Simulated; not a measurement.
# A defect in a wire: Fe wire along [100], 3 atoms a period, O in place of one Fe, part 2 of 4

Wanted: the relaxed defect and the transmission past it, beside the channels of the perfect wire.

DFT PBE, plane waves, PAW; relaxation of a wire's period (the session's first sound run).

So far. Step 2 (The relaxed wire): The cell's length comes to 2.556 Å with an absolute moment of 9.66 μB a cell.

### Step 3. The perfect wire

This step: DFT PBE, plane waves, PAW; channels and complex bands of a perfect wire.

At the relaxed period the Bloch states of the perfect wire are found at each energy: those that move forward count the open channels, and those that decay describe how a disturbance dies away inside the wire itself. An energy step of 0.05 eV is too coarse for the program's thermal average, and saves time.

The input, input.yaml:

```yaml
crystal:
  lattice:
    - [9.63, 0.0, 0.0]
    - [0.0, 8.215, 0.0]
    - [0.0, 0.0, 2.5563899871]
  atoms:
    - { symbol: Fe, position: [0.5, 0.394074805, 0.0], spin: 2.82 }
    - { symbol: Fe, position: [0.38199038, 0.596024071, 0.5], spin: 2.81 }
    - { symbol: Fe, position: [0.61800962, 0.596024071, 0.5], spin: 2.81 }
magnetization:
  spin_polarized: true
kpoints:
  mp_grid: { grid: [1, 1, 32] }
scf:
  occupations: { method: fermi_dirac, width: 0.05 }
hamiltonian:
  xc: pbe
output:
  transmission:
    e_range: [-1.5, 1.5]
    de: 0.05
    kmesh: [1, 1]
    reduced_basis: true
    leads: [[0, 0]]
basis:
  ecutwfc: "340 eV"
```

On the command line:

```sh
dft run input.yaml --threads 8 --pin off --max-ram 16384MiB --backend cpu --events-out ev --progress --plain --runs-dir out
```

Numbers of over 12 decimals in the logs are rounded to 6 here.

Output:

```text
Warning: basis.ecutwfc = 340 eV is below the records' recommended 420 eV, and the density's cutoff is lower with it unless basis.ecutrho_ratio is high enough to keep the records' density cutoff: compare with a run at a higher cutoff
[...]
Crystal: 3 atoms, lattice volume = 202.237 Å³
Basis set: ecut = 340 eV, 2859 PW (Γ)
Bands: 34, of which v1, the nominal top of the filled ones, is band 24 counted from 1 (23 counted from 0)
Symmetry: 4 space group operations
[...]
k-points: 17 of 32
[...]
Starting moments: Σ|m| = 8.44 μB on 3 of 3 sites
[...]
SCF iter   1: F=—  HF=-13434.654841 eV  |F-HF|=—  |Δ(HF+E_count)|=         —  Δρ=2.82e-2 (↑2.82e-2 ↓2.59e-2)  dr2=8.79e0  dr2_m=8.66e-1  M=9.017 μB ∫|m|=9.089 μB  β_m=0.30  ethr=3.10e-3  ⟨swp⟩=8.9  Hψ=5723  notcnv=0
[...]
SCF iter  11: F=-13435.725020 eV  HF=-13435.725020 eV  |F-HF|=6.55e-10  |Δ(HF+E_count)|=   4.20e-8  Δρ=2.49e-6 (↑8.69e-7 ↓2.49e-6)  dr2=1.31e-8  dr2_m=3.27e-9  M=9.375 μB ∫|m|=9.644 μB  ethr=1.86e-10  ⟨swp⟩=7.5  Hψ=4292  notcnv=0
SCF 1 converged in 11 iterations: F = -13435.725020 eV  dr2 = 1.31e-8
[...]
transmission: 6 of 36 steps passed
transmission: 9 of 36 steps passed
[...]
transmission: 36 of 36 steps passed
SCF converged after 11 iterations
Magnetization: 9.3752 μB (28.6876 up, 19.3124 down)
Absolute magnetization: 9.6451 μB (∫|ρ↑−ρ↓|, with the PAW one-centre terms)
[...]
Per-site moments (μB) at R_I (Å): [(2.816587, 0.982892), (2.812147, 0.937557), (2.812147, 0.937557)]
Free energy (F): -13435.725020 eV
[...]
Internal energy: -13435.693980 eV  (E = F + TS)
E sigma→0 (E₀):  -13435.709500 eV
Entropy (-TS):   -0.031041 eV (-10.347 meV/atom)
Fermi energy:    0.078424 eV
[...]
--- Band table (eV; the first three rows and the last of 34) ---
  k-point 0 ↑: bands = [... 20 lower, -2.0597, -2.0441, -2.0178, -1.7849, -1.5751, -1.2378, -1.0447, -0.9942, ... 6 higher]
  k-point 1 ↑: bands = [... 20 lower, -2.0871, -2.0595, -2.0143, -1.8058, -1.5419, -1.2765, -0.9984, -0.9548, ... 6 higher]
  k-point 2 ↑: bands = [... 20 lower, -2.1846, -2.0753, -2.0089, -1.8436, -1.4765, -1.3415, -0.9165, -0.9092, ... 6 higher]
  k-point 16 ↓: bands = [... 20 lower, 0.8286, 0.9016, 1.2171, 1.2549, 1.5109, 1.7357, 2.0783, 3.0044, ... 6 higher]
--- Transmission ---
  basis      : 565 plane waves across, 3 finite elements along
  points     : 1, standing for a mesh of 1 x 1
  energies   : 61 from -1.500000 to 1.500000 eV about the Fermi level, 0.050000 eV apart; the leads are filled to 0.000000 eV, and channels, transmission and decay are at 0.000000 eV
  crystal 0  : Fe3, at the sites [0, 0], period 2.5564 Å: whole cells are its period
    offset         : up to 0.0000 Å between an atom of the period and one for which it stands
    channels       : 3.000000e0 up, 3.000000e0 down
    conductance    : none, the energies end too early or step too widely for 300 K: set another output.transmission.e_range or a lower de, or, where they end at an eighth of basis.ecutwfc, a higher one
```

It took 35 s on 8 threads of Arm Neoverse V2, shared host; peak memory 1.2 GiB; 3.2 min of CPU time.

The column dr2 measures how far the density is from self-consistency, as an energy; F and HF (Harris–Foulkes) agree once it is small.

This step gave:

| Item | Value |
| --- | --- |
| energy at zero smearing | -13435.7095 eV |
| total moment | 9.375 μB |
| absolute moment | 9.645 μB |
| channels at the energy nearest the Fermi level, spin up | 3 |
| channels at the energy nearest the Fermi level, spin down | 3 |
| band gap | 0 eV |

Table of open channels of the lead by energy, zero at the Fermi level:

```tsv
energy (eV)	spin up	spin down
-1.5000	2	2
-1.2500	4	2
-1.0000	6	2
-0.7500	3	2
-0.5000	3	3
-0.2500	3	5
0.0000	3	3
0.2500	3	3
0.5000	3	4
0.7500	3	3
1.0000	4	2
1.2500	3	3
1.5000	3	4
```

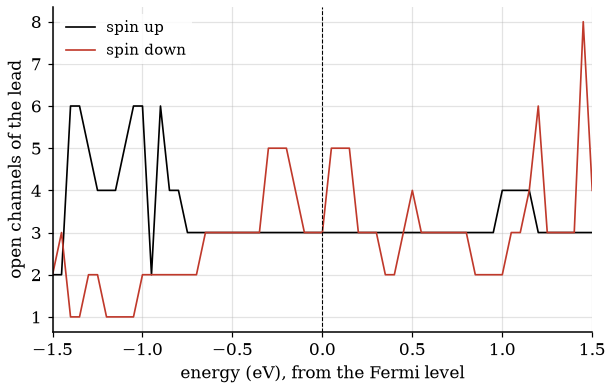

Open channels of the lead, plotted against energy.

Spin up; the slowest values at each energy, most degenerate partners merged, listed up to 1.5 1/Å. The Im kz of the slowest decaying states by energy, zero at the Fermi level:

```tsv
energy (eV)	decay 1 (Å⁻¹)	decay 2 (Å⁻¹)	decay 3 (Å⁻¹)	decay 4 (Å⁻¹)
-1.500	0.044	0.184	0.184	0.192
-1.000	0.472	0.493	0.547	0.757
-0.500	0.210	0.271	0.295	0.535
0.000	0.247	0.344	0.472	0.510
0.500	0.206	0.352	0.462	0.588
1.000	0.319	0.382	0.678	0.788
1.500	0.0437	0.239	0.248	0.743
```

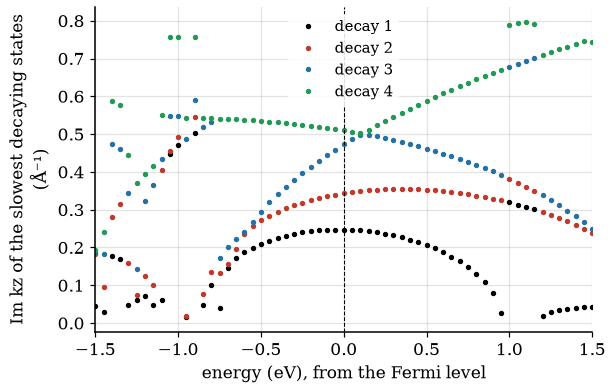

Im kz of the slowest decaying states, plotted against energy.

Spin down; the slowest values at each energy, most degenerate partners merged, listed up to 1.5 1/Å. Table of Im kz of the slowest decaying states by energy, zero at the Fermi level:

```tsv
energy (eV)	decay 1 (Å⁻¹)	decay 2 (Å⁻¹)	decay 3 (Å⁻¹)	decay 4 (Å⁻¹)
-1.500	0.0692	0.140	0.306	0.457
-1.000	0.142	0.253	0.293	0.490
-0.500	0.0854	0.296	0.387	0.552
0.000	0.0559	0.110	0.340	0.361
0.500	0.0611	0.125	0.146	0.155
1.000	0.0347	0.0810	0.133	0.269
1.500	0.0797	0.207	0.260	0.364
```

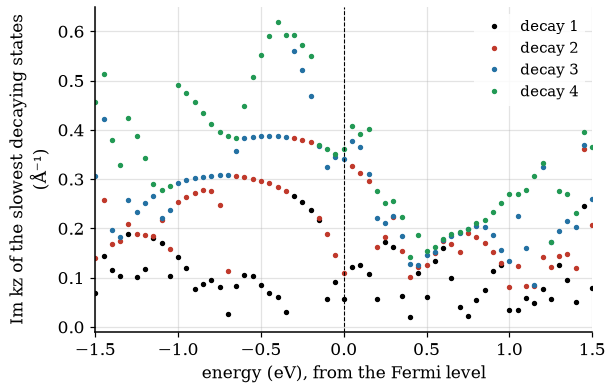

Im kz of the slowest decaying states against energy.

At the computed energy nearest the Fermi level there are 3 spin-up and 3 spin-down channels.

### Step 4. Relaxing the junction

This step: DFT PBE, plane waves, PAW; relaxation of a junction in a wire, ends held.

System of this step: Fe wire along [100], 3 atoms a period, O in place of one Fe. The cell holds 27 atoms: 26 Fe and 1 O. Cell: a = 9.630 Å, b = 8.215 Å, c = 23.008 Å, α = 90.0°, β = 90.0°, γ = 90.0°. Regions: held atoms, 18 atoms (18 Fe); free atoms, 9 atoms (8 Fe and 1 O). Vacuum lies along a and b. The structure's axis is c.

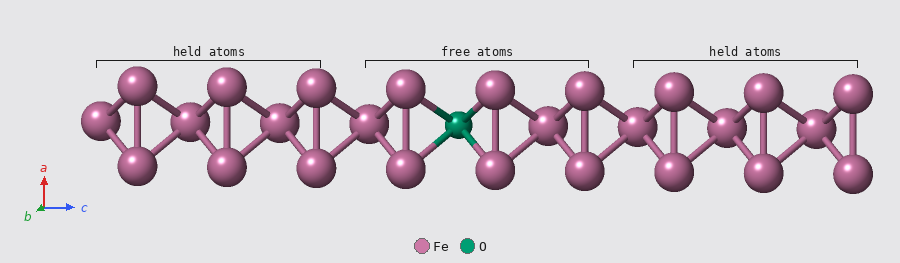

The cell of this step (iron pink, oxygen teal).

9 atoms at the defect are free to relax, while 18 stay where the perfect wire has them, so that the ends still repeat as a lead. The cutoff is set under the files' recommended one to save time.

The input, input.yaml:

```yaml
crystal:
  lattice:
    - [9.63, 0.0, 0.0]
    - [0.0, 8.215, 0.0]
    - [0.0, 0.0, 23.0075098835]
  atoms:
    - { symbol: Fe, position: [0.5, 0.394074805, 0.0], spin: 2.82 }
    - { symbol: Fe, position: [0.38199038, 0.596024071, 0.055555556], spin: 2.81 }
    - { symbol: Fe, position: [0.61800962, 0.596024071, 0.055555556], spin: 2.81 }
    - { symbol: Fe, position: [0.5, 0.394074805, 0.111111111], spin: 2.82 }
    - { symbol: Fe, position: [0.38199038, 0.596024071, 0.166666667], spin: 2.81 }
    - { symbol: Fe, position: [0.61800962, 0.596024071, 0.166666667], spin: 2.81 }
    - { symbol: Fe, position: [0.5, 0.394074805, 0.222222222], spin: 2.82 }
    - { symbol: Fe, position: [0.38199038, 0.596024071, 0.277777778], spin: 2.81 }
    - { symbol: Fe, position: [0.61800962, 0.596024071, 0.277777778], spin: 2.81 }
    - { symbol: Fe, position: [0.5, 0.394074805, 0.333333333], spin: 2.82 }
    - { symbol: Fe, position: [0.38199038, 0.596024071, 0.388888889], spin: 2.81 }
    - { symbol: Fe, position: [0.61800962, 0.596024071, 0.388888889], spin: 2.81 }
    - { symbol: O, position: [0.5, 0.394074805, 0.444444444], spin: 0.3 }
    - { symbol: Fe, position: [0.38199038, 0.596024071, 0.5], spin: 2.81 }
    - { symbol: Fe, position: [0.61800962, 0.596024071, 0.5], spin: 2.81 }
    - { symbol: Fe, position: [0.5, 0.394074805, 0.555555556], spin: 2.82 }
    - { symbol: Fe, position: [0.38199038, 0.596024071, 0.611111111], spin: 2.81 }
    - { symbol: Fe, position: [0.61800962, 0.596024071, 0.611111111], spin: 2.81 }
    - { symbol: Fe, position: [0.5, 0.394074805, 0.666666667], spin: 2.82 }
    - { symbol: Fe, position: [0.38199038, 0.596024071, 0.722222222], spin: 2.81 }
    - { symbol: Fe, position: [0.61800962, 0.596024071, 0.722222222], spin: 2.81 }
    - { symbol: Fe, position: [0.5, 0.394074805, 0.777777778], spin: 2.82 }
    - { symbol: Fe, position: [0.38199038, 0.596024071, 0.833333333], spin: 2.81 }
    - { symbol: Fe, position: [0.61800962, 0.596024071, 0.833333333], spin: 2.81 }
    - { symbol: Fe, position: [0.5, 0.394074805, 0.888888889], spin: 2.82 }
    - { symbol: Fe, position: [0.38199038, 0.596024071, 0.944444444], spin: 2.81 }
    - { symbol: Fe, position: [0.61800962, 0.596024071, 0.944444444], spin: 2.81 }
magnetization:
  spin_polarized: true
kpoints:
  mp_grid: { grid: [1, 1, 1] }
scf:
  occupations: { method: fermi_dirac, width: 0.1 }
hamiltonian:
  xc: pbe
relax:
  constraints:
    - { sites: [0, 1, 2, 3, 4, 5, 6, 7, 8, 18, 19, 20, 21, 22, 23, 24, 25, 26] }
  f_tol: 0.07
  max_steps: 30
basis:
  ecutwfc: "340 eV"
```

Output:

```text
[...]
Warning: crystal.symmetry: narrowed to the stabiliser of the relax constraints — unitary ops 4 → 2; lowered at sites 7, 8, 16, 17 (the operations that carried what is held of a site onto what its image site leaves free; the constrained walk keeps no symmetry that its constraints do not admit)
[...]
Crystal: 27 atoms, lattice volume = 1820.134 Å³
Basis set: ecut = 340 eV, 25917 PW (Γ), exchange–correlation on 120×100×288 points (8 copies of the dense FFT grid, shifted against one another)
Bands: 298, of which v1, the nominal top of the filled ones, is band 211 counted from 1 (210 counted from 0)
Symmetry: 2 space group operations
k-points: 1
[...]
Starting moments: Σ|m| = 73.44 μB on 27 of 27 sites
[...]
SCF iter   1: F=—  HF=-116996.437205 eV  |F-HF|=—  |Δ(HF+E_count)|=         —  Δρ=2.54e-2 (↑2.54e-2 ↓2.43e-2)  dr2=7.96e1  dr2_m=5.69e0  M=76.429 μB ∫|m|=76.996 μB  β_m=0.30  ethr=3.10e-3  ⟨swp⟩=8.5  Hψ=2761  notcnv=0  defer=10
[...]
SCF iter  10: F=-117008.071097 eV  HF=-117008.071119 eV  |F-HF|=2.18e-5  |Δ(HF+E_count)|=   9.06e-6  Δρ=2.88e-5 (↑1.44e-5 ↓2.88e-5)  dr2=2.79e-5  dr2_m=2.36e-6  M=81.577 μB ∫|m|=83.887 μB  ethr=1.64e-8  ⟨swp⟩=2.0  Hψ=1816  notcnv=0
SCF 1 converged in 10 iterations: F = -117008.071097 eV  dr2 = 2.79e-5
[...]
relax step   1: F+E_penalty+E_count = -117008.07109740 eV  Δ(F+E_penalty+E_count) = +0.000e0 eV  max|allowed force component| = 1.931e0 eV/Å  Δτ_max = 0.0000 Å  (10 SCF iters, dr2 threshold 1.00e-4 eV, accepted)
[...]
SCF iter   7: F=-117008.469332 eV  HF=-117008.469336 eV  |F-HF|=4.07e-6  |Δ(HF+E_count)|=   9.30e-6  Δρ=1.88e-5 (↑1.38e-5 ↓1.88e-5)  dr2=9.01e-6  dr2_m=1.85e-6  M=81.617 μB ∫|m|=83.929 μB  ethr=6.23e-9  ⟨swp⟩=2.0  Hψ=1783  notcnv=0
SCF 2 converged in 7 iterations: F = -117008.469332 eV  dr2 = 9.01e-6
relax step   2: F+E_penalty+E_count = -117008.46933186 eV  Δ(F+E_penalty+E_count) = -3.982e-1 eV  max|allowed force component| = 1.362e0 eV/Å  Δτ_max = 0.1948 Å  (7 SCF iters, dr2 threshold 1.00e-4 eV, accepted)
SCF iter   1: F=—  HF=-117008.678370 eV  |F-HF|=—  |Δ(HF+E_count)|=         —  Δρ=2.42e-3 (↑1.72e-3 ↓2.42e-3)  dr2=2.02e-1  dr2_m=3.25e-2  M=81.546 μB ∫|m|=83.853 μB  β_m=0.30  ethr=3.32e-4  ⟨swp⟩=5.0  Hψ=1519  notcnv=0  defer=50
[...]
SCF iter   7: F=-117008.686953 eV  HF=-117008.686994 eV  |F-HF|=4.09e-5  |Δ(HF+E_count)|=   3.42e-5  Δρ=3.57e-5 (↑1.80e-5 ↓3.57e-5)  dr2=4.85e-5  dr2_m=3.56e-6  M=81.547 μB ∫|m|=83.849 μB  ethr=1.39e-8  ⟨swp⟩=3.0  Hψ=1442  notcnv=0
SCF 3 converged in 7 iterations: F = -117008.686953 eV  dr2 = 4.85e-5
relax step   3: F+E_penalty+E_count = -117008.68695291 eV  Δ(F+E_penalty+E_count) = -2.176e-1 eV  max|allowed force component| = 4.463e-1 eV/Å  Δτ_max = 0.1949 Å  (7 SCF iters, dr2 threshold 1.00e-4 eV, accepted)
[... from here on, the SCF cycles and remarks between the steps are left out ...]
relax step   4: F+E_penalty+E_count = -117008.72584181 eV  Δ(F+E_penalty+E_count) = -3.889e-2 eV  max|allowed force component| = 1.754e-1 eV/Å  Δτ_max = 0.1005 Å  (7 SCF iters, dr2 threshold 2.14e-5 eV, accepted)
relax step   5: F+E_penalty+E_count = -117008.78039810 eV  Δ(F+E_penalty+E_count) = -5.456e-2 eV  max|allowed force component| = 1.939e-1 eV/Å  Δτ_max = 0.2000 Å  (12 SCF iters, accepted)
relax step   6: F+E_penalty+E_count = -117008.84458370 eV  Δ(F+E_penalty+E_count) = -6.419e-2 eV  max|allowed force component| = 3.435e-1 eV/Å  Δτ_max = 0.2000 Å  (9 SCF iters, dr2 threshold 5.81e-6 eV, accepted)
relax step   7: F+E_penalty+E_count = -117008.94456951 eV  Δ(F+E_penalty+E_count) = -9.999e-2 eV  max|allowed force component| = 2.438e-1 eV/Å  Δτ_max = 0.1948 Å  (7 SCF iters, dr2 threshold 1.00e-4 eV, accepted)
relax step   8: F+E_penalty+E_count = -117009.00979524 eV  Δ(F+E_penalty+E_count) = -6.523e-2 eV  max|allowed force component| = 9.077e-2 eV/Å  Δτ_max = 0.1951 Å  (8 SCF iters, dr2 threshold 2.99e-5 eV, accepted)
relax step   9: F+E_penalty+E_count = -117009.02031449 eV  Δ(F+E_penalty+E_count) = -1.052e-2 eV  max|allowed force component| = 8.980e-2 eV/Å  Δτ_max = 0.1049 Å  (12 SCF iters, accepted)
relax step  10: F+E_penalty+E_count = -117009.01032384 eV  Δ(F+E_penalty+E_count) = +9.991e-3 eV  max|allowed force component| = 2.557e-1 eV/Å  Δτ_max = 0.1650 Å  (11 SCF iters, rejected (line search))
relax step  11: F+E_penalty+E_count = -117009.02931126 eV  Δ(F+E_penalty+E_count) = -8.997e-3 eV  max|allowed force component| = 2.611e-2 eV/Å  Δτ_max = 0.0793 Å  (11 SCF iters, accepted)
SCF iter   1: F=—  HF=-117008.955111 eV  |F-HF|=—  |Δ(HF+E_count)|=         —  Δρ=3.60e-3 (↑2.31e-3 ↓3.60e-3)  dr2=2.15e-1  dr2_m=1.04e-1  M=81.526 μB ∫|m|=83.837 μB  β_m=0.30  ethr=3.56e-4  ⟨swp⟩=4.0  Hψ=1455  notcnv=0  defer=48
[...]
SCF iter  11: F=-117009.032884 eV  HF=-117009.032884 eV  |F-HF|=2.03e-8  |Δ(HF+E_count)|=  3.64e-10  Δρ=9.66e-7 (↑4.58e-7 ↓9.66e-7)  dr2=3.24e-8  dr2_m=3.59e-9  M=81.508 μB ∫|m|=83.810 μB  ethr=1.88e-11  ⟨swp⟩=2.0  Hψ=1821  notcnv=0
SCF 12 converged in 11 iterations: F = -117009.032884 eV  dr2 = 3.24e-8
relax step  12: F+E_penalty+E_count = -117009.03288419 eV  Δ(F+E_penalty+E_count) = -3.573e-3 eV  max|allowed force component| = 2.890e-2 eV/Å  Δτ_max = 0.0912 Å  (11 SCF iters, accepted)
SCF converged after 11 iterations
Magnetization: 81.5080 μB (251.7540 up, 170.2460 down)
Absolute magnetization: 83.8223 μB (∫|ρ↑−ρ↓|, with the PAW one-centre terms)
[...]
Per-site moments (μB) at R_I (Å): [(2.807476, 0.982892), (2.809120, 0.937557), (2.809120, 0.937557), (2.795865, 0.982892), (2.802977, 0.937557), (2.802977, 0.937557), (2.807094, 0.982892), (2.784675, 0.937557), (2.784675, 0.937557), (2.873706, 0.951431), (2.759444, 0.827995), (2.759444, 0.827995), (0.171608, 0.827995), (2.694749, 0.830358), (2.694749, 0.830358), (2.815893, 0.957222), (2.882458, 0.960947), (2.882458, 0.960947), (2.641945, 0.967083), (2.826099, 0.937557), (2.826099, 0.937557), (2.792399, 0.982892), (2.804609, 0.937557), (2.804609, 0.937557), (2.799513, 0.982892), (2.806737, 0.937557), (2.806737, 0.937557)]
Free energy (F): -117009.032884 eV
[...]
Internal energy: -117008.039777 eV  (E = F + TS)
E sigma→0 (E₀):  -117008.536331 eV
Entropy (-TS):   -0.993107 eV (-36.782 meV/atom)
Fermi energy:    0.024447 eV
[...]
--- Forces (eV/Å), atoms counted from 1 ---
  atom   1  Fe     0.00000000    -0.15233399    -0.04634871
  atom   2  Fe    -0.10303743     0.08706485     0.01754925
  atom   3  Fe     0.10303743     0.08706485     0.01754925
  atom   4  Fe     0.00000000    -0.04783083    -0.02398403
  atom   5  Fe    -0.05493556     0.03743770    -0.05638320
  atom   6  Fe     0.05493556     0.03743770    -0.05638320
  atom   7  Fe     0.00000000    -0.16981005     0.28907107
  atom   8  Fe    -0.14659308     0.09310699     0.07744113
  atom   9  Fe     0.14659308     0.09310699     0.07744113
  atom  10  Fe     0.00000000    -0.00159407    -0.02138508
  atom  11  Fe    -0.00785832     0.00121228    -0.00226382
  atom  12  Fe     0.00785832     0.00121228    -0.00226382
  atom  13  O      0.00000000    -0.01817755    -0.02176735
  atom  14  Fe    -0.01383880     0.01010388    -0.00158725
  atom  15  Fe     0.01383880     0.01010388    -0.00158725
  atom  16  Fe     0.00000000    -0.00658420     0.02890349
  atom  17  Fe    -0.01394931     0.01214016    -0.01187989
  atom  18  Fe     0.01394931     0.01214016    -0.01187989
  atom  19  Fe     0.00000000    -0.17518953     0.08305414
  atom  20  Fe    -0.11208313     0.03092724    -0.09240459
  atom  21  Fe     0.11208313     0.03092724    -0.09240459
  atom  22  Fe     0.00000000    -0.08039067    -0.06309074
  atom  23  Fe    -0.08413407     0.08681806    -0.05867879
  atom  24  Fe     0.08413407     0.08681806    -0.05867879
  atom  25  Fe     0.00000000    -0.13431573     0.04025317
  atom  26  Fe    -0.10215810     0.03428774    -0.00418888
  atom  27  Fe     0.10215810     0.03428774    -0.00418888
  max |Σ_I F_I| component: 8.61e-5 eV/Å
--- Relaxed structure (12 steps of the walk, 11 accepted, 0 SCFs on fresh bases) ---
  F+E_penalty+E_count = -117009.03288419 eV   max|allowed force component| = 2.890e-2 eV/Å
  atoms:
    - { symbol: Fe, position: [0.5, 0.394074805, -5.5555538050580766e-11] }
    - { symbol: Fe, position: [0.38199038, 0.596024071, 0.055556] }
    - { symbol: Fe, position: [0.61800962, 0.596024071, 0.055556] }
    - { symbol: Fe, position: [0.5, 0.394074805, 0.111111] }
    - { symbol: Fe, position: [0.38199038, 0.596024071, 0.166667] }
    - { symbol: Fe, position: [0.61800962, 0.596024071, 0.166667] }
    - { symbol: Fe, position: [0.5, 0.394074805, 0.222222] }
    - { symbol: Fe, position: [0.38199038, 0.596024071, 0.277778] }
    - { symbol: Fe, position: [0.61800962, 0.596024071, 0.277778] }
    - { symbol: Fe, position: [0.5, 0.394767, 0.335676] }
    - { symbol: Fe, position: [0.379819, 0.605052, 0.385329] }
    - { symbol: Fe, position: [0.620181, 0.605052, 0.385329] }
    - { symbol: O, position: [0.5, 0.457600, 0.433383] }
    - { symbol: Fe, position: [0.381608, 0.485112, 0.504818] }
    - { symbol: Fe, position: [0.618392, 0.485112, 0.504818] }
    - { symbol: Fe, position: [0.5, 0.316074, 0.568648] }
    - { symbol: Fe, position: [0.379046, 0.576172, 0.605530] }
    - { symbol: Fe, position: [0.620954, 0.576172, 0.605530] }
    - { symbol: Fe, position: [0.5, 0.394074805, 0.666667] }
    - { symbol: Fe, position: [0.38199038, 0.596024071, 0.722222] }
    - { symbol: Fe, position: [0.61800962, 0.596024071, 0.722222] }
    - { symbol: Fe, position: [0.5, 0.394074805, 0.777778] }
    - { symbol: Fe, position: [0.38199038, 0.596024071, 0.833333] }
    - { symbol: Fe, position: [0.61800962, 0.596024071, 0.833333] }
    - { symbol: Fe, position: [0.5, 0.394074805, 0.888889] }
    - { symbol: Fe, position: [0.38199038, 0.596024071, 0.944444] }
    - { symbol: Fe, position: [0.61800962, 0.596024071, 0.944444] }
```

Elapsed: 2 min, on 8 threads; peak memory 2.3 GiB; 15 min of CPU time.

(Continued in part 3 of 4.)

[Logs are printed without paths, hosts, clocks, repeated set-up lines and the standing remarks that a program may print on its own settings, such as how far it seeks lower states.]

[Hosts, paths, dates, database ids (printed as entryN), source tags and the programs' standing remarks are cut or masked in the printed files.]
